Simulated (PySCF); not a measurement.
C₆H₇FSi (SMILES FCC#CC1=CC[SiH2]1)

The calculation's input:

```
{"job": {"kind": "nmr", "xc": "PBE0", "basis": "pcSseg-1"}, "charge": 0, "multiplicity": 1}
F      3.846305    -1.553876    -0.127679
C      3.516569    -0.253512     0.207365
C      2.087593    -0.043162     0.155722
C      0.888066     0.072477     0.096017
C     -0.499566     0.161132     0.014990
C     -1.329545     1.195802     0.239717
C     -2.712581     0.662126    -0.011511
Si    -1.909932    -1.042885    -0.425215
H      4.036890     0.395373    -0.509194
H      3.903839    -0.084116     1.220588
H     -1.089005     2.205505     0.537697
H     -3.355899     0.713699     0.867117
H     -3.230890     1.182068    -0.817377
H     -2.165730    -2.126360     0.520008
H     -1.990529    -1.476281    -1.817501
```

Launched as:

```sh
OMP_NUM_THREADS=1 python probes_run.py task.json out
```

Geometry: GFN2-xTB.

These are results of PBE0/pcSseg-1, SCF density, gas phase, non-relativistic (PySCF), not measurements.

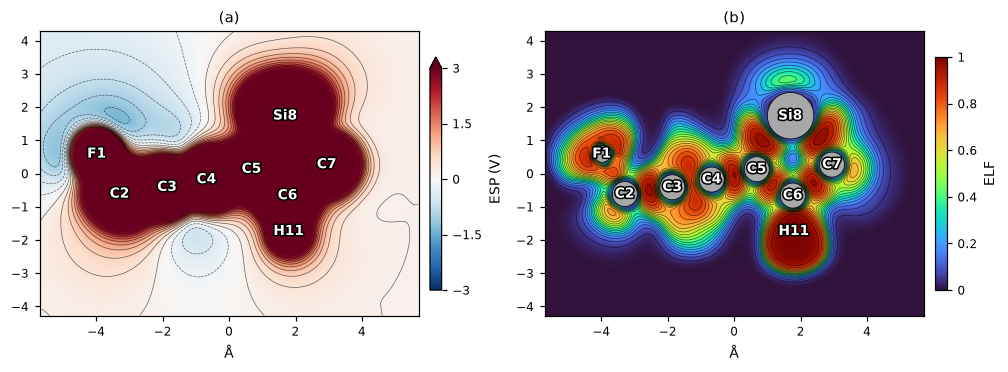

Figure 1. (a) electrostatic potential; (b) ELF on the plane of atoms C5, C6 and H11. Grey discs cover the atomic cores in the ELF map.

Question: What do the fields say about this system?

Answer:
- The section cuts through F, C, Si and H sites.
- C–C (1.21 Å): the ELF peaks at about 0.85 between the atoms; a short, multiple covalent bond.
- C–F (1.38 Å): the ELF peaks at about 0.85 between the atoms; a polar covalent bond.
- C–Si (1.91 Å): the ELF peaks at about 0.95 between the atoms; a shared electron pair.
- C–H (1.08 Å): the ELF climbs to about 1 towards the hydrogen, as it does in any bond to H: a covalent bond by its length.
- C–C (1.35 Å): the ELF peaks at about 0.90 between the atoms; a covalent bond.
- The ELF also peaks beside F1, away from the bonds: lone-pair regions.
- In this plane, outside the dense part of the molecule, the potential is most negative (−1.4 V) near F1.

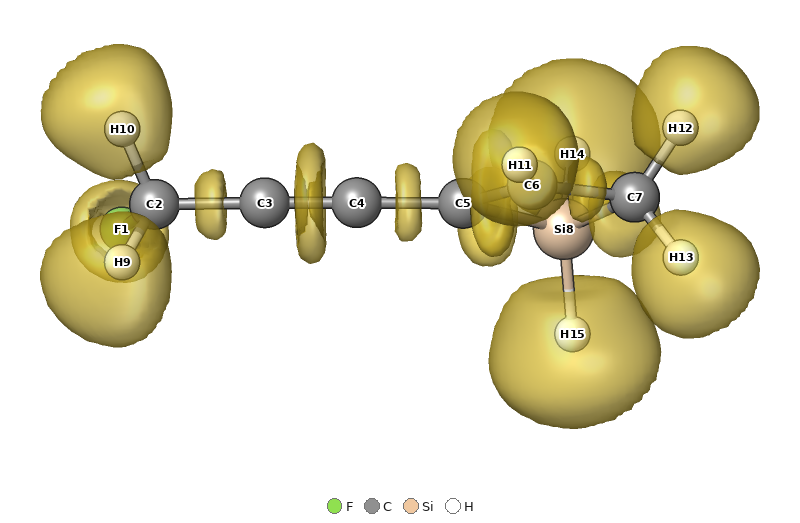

Figure 2. Isosurface of the ELF at 0.85 (yellow), seen from one side. Core shells and regions of very low density are left out.

Question: What do the ELF domains correspond to?

Answer: At this value the surface marks out five regions between bonded C–C atoms (shared pairs), two regions between bonded C–Si atoms (shared pairs), seven regions around hydrogen nuclei and one region wrapped around F (its lone pairs, merged into a ring or cap).

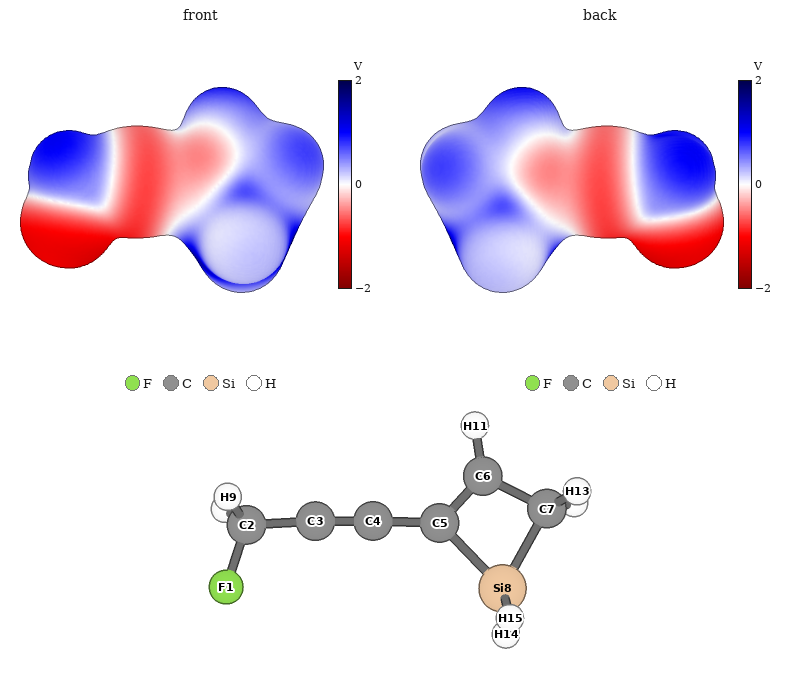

Figure 3. The molecular electrostatic potential painted on the density surface at 0.002 e/bohr³, seen from the front and from behind; red is negative and blue positive. The bare structure is drawn below in the same view.

Question: Which sites attract a positive test charge, and which a negative one?

Answer: A positive charge is drawn to the negative regions and a negative charge to the positive ones. The most negative region (about −1.2 V) lies over F1, the most positive (about +1.5 V) over Si8.

Question: How polar is the molecule by this calculation?

Answer: Its dipole moment is 2.22 D.

Cost: the PBE0/pcSseg-1 NMR shielding run behind this (15 atoms in its input) took 55 s on one thread of Arm Neoverse N1, with a peak memory of 0.8 GiB. The host was shared with other jobs, which can slow a run.
